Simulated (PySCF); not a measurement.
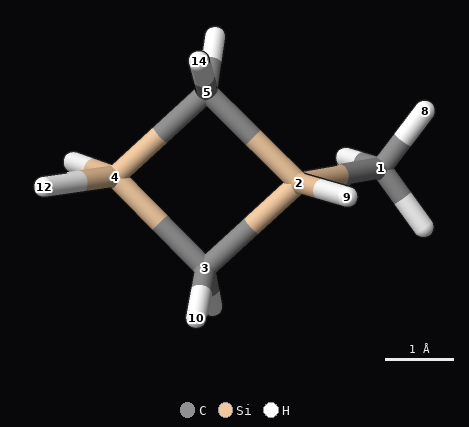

The structure (stick view, seen at a tilt; atoms are numbered from 1 in the order of the input).

## Run report: C₃H₁₀Si₂, NMR shielding calculation

C₃H₁₀Si₂, computed with common gauge origin B97-D/pcSseg-1 NMR shielding, non-relativistic, gas phase (PySCF 2.14.0).

Some settings of this run were made unusual or wrong on purpose. The geometry comes from this level: GFN2-xTB. Figures and captions count atoms from 1; the log counts them from 0 in places.

Input file:
```
{"job": {"kind": "nmr", "xc": "B97-D", "basis": "pcSseg-1", "pop": false, "gauge": [0, 0, 50], "scf": {"max_cycle": 61}}, "charge": 0, "multiplicity": 1}
C      2.130614    -0.299567    -0.536730
Si     0.625709    -0.342021     0.616707
C     -0.926361    -1.168189    -0.158867
Si    -1.881350     0.494698    -0.199202
C     -0.368525     1.302498     0.659472
H      2.547830    -1.292207    -0.672857
H      1.861606     0.084644    -1.515837
H      2.915028     0.334245    -0.135486
H      1.010395    -0.865823     1.936359
H     -1.386574    -1.923784     0.471981
H     -0.770699    -1.631538    -1.129656
H     -3.118852     0.513825     0.584799
H     -2.147184     1.002363    -1.548524
H     -0.575347     1.667765     1.661813
H      0.079296     2.131081     0.116771
```

The first line tells a small driver script what to run in PySCF; the rest is the geometry in Å.

Machine: 1 CPU thread, shared host.

Run as:
```bash
OMP_NUM_THREADS=1 python <driver script> task.json out
```

Output:
```
final grid: 111200 points
cycle   1  E = -699.0318504781  dE =  1.463e-01  |g| = 7.457e-01  |ddm| = 3.494e+00
cycle   2  E = -698.7516477908  dE =  2.802e-01  |g| = 1.205e+00  |ddm| = 2.081e+00
cycle   3  E = -699.1777935965  dE = -4.261e-01  |g| = 1.183e-01  |ddm| = 1.573e+00
cycle   4  E = -699.1817754687  dE = -3.982e-03  |g| = 4.950e-02  |ddm| = 2.120e-01
cycle   5  E = -699.1823793850  dE = -6.039e-04  |g| = 1.288e-02  |ddm| = 5.611e-02
cycle   6  E = -699.1824259619  dE = -4.658e-05  |g| = 3.629e-03  |ddm| = 1.863e-02
cycle   7  E = -699.1824296178  dE = -3.656e-06  |g| = 3.794e-04  |ddm| = 5.219e-03
cycle   8  E = -699.1824296596  dE = -4.181e-08  |g| = 1.519e-04  |ddm| = 7.991e-04
cycle   9  E = -699.1824296668  dE = -7.223e-09  |g| = 3.229e-05  |ddm| = 2.854e-04
cycle  10  E = -699.1824296672  dE = -3.868e-10  |g| = 6.409e-06  |ddm| = 6.551e-05
converged SCF energy = -699.1824296672

GIAO shielding tensors (ppm)
atom      isotropic    diamagn.    paramagn.     s11        s22        s33       span
  0 C     -428.621    -765.171     336.550  -1224.478   -743.602    682.216   1906.694
  1 Si     722.773    2029.116   -1306.343    162.881    918.634   1086.805    923.924
  2 C     -138.738    -279.658     140.919  -1100.357   -359.261   1043.404   2143.761
  3 Si     190.125     373.028    -182.903   -265.773    101.933    734.215    999.988
  4 C      743.792    1391.388    -647.597   -436.544    980.000   1687.919   2124.464
  5 H     -346.972    -997.759     650.787  -1117.984   -547.961    625.030   1743.014
  6 H     -960.626   -3648.189    2687.563  -1571.317  -1465.361    154.800   1726.117
  7 H       16.417     625.100    -608.683   -828.971    -17.245    895.468   1724.438
  8 H     1760.592    3911.506   -2150.914   -148.418   2603.991   2826.204   2974.623
  9 H      418.809    1776.896   -1358.087   -687.682    582.440   1361.670   2049.353
 10 H     -914.963   -3459.239    2544.276  -1695.923  -1406.648    357.682   2053.605
 11 H      884.363    1753.633    -869.269   -839.082   1286.520   2205.652   3044.734
 12 H    -1751.672   -3701.824    1950.153  -2831.608  -2632.475    209.068   3040.676
 13 H     1102.276    3811.953   -2709.677   -166.474   1610.075   1863.228   2029.703
 14 H     -186.720   -1207.787    1021.067  -1138.439   -322.786    901.064   2039.503
```

Outcome:

```json
{"quantity": "outcome", "value": "converged"}
{"quantity": "total energy", "value": "−699.182430 hartree"}
{"quantity": "HOMO", "value": "−6.46 eV"}
{"quantity": "LUMO", "value": "−0.35 eV"}
{"quantity": "dipole moment", "value": "0.60 D"}
{"quantity": "isotropic shielding, C", "value": "−428.6 to 743.8 ppm"}
{"quantity": "isotropic shielding, Si", "value": "190.1 to 722.8 ppm"}
{"quantity": "isotropic shielding, H", "value": "−1751.7 to 1760.6 ppm"}
{"quantity": "wall time", "value": "37 s"}
{"quantity": "peak memory", "value": "0.78 GiB"}
```

Some settings of this run were drawn to be unusual or wrong; see gauge = [0, 0, 50]. It converged; results that depend on the unusual settings are not reference values.
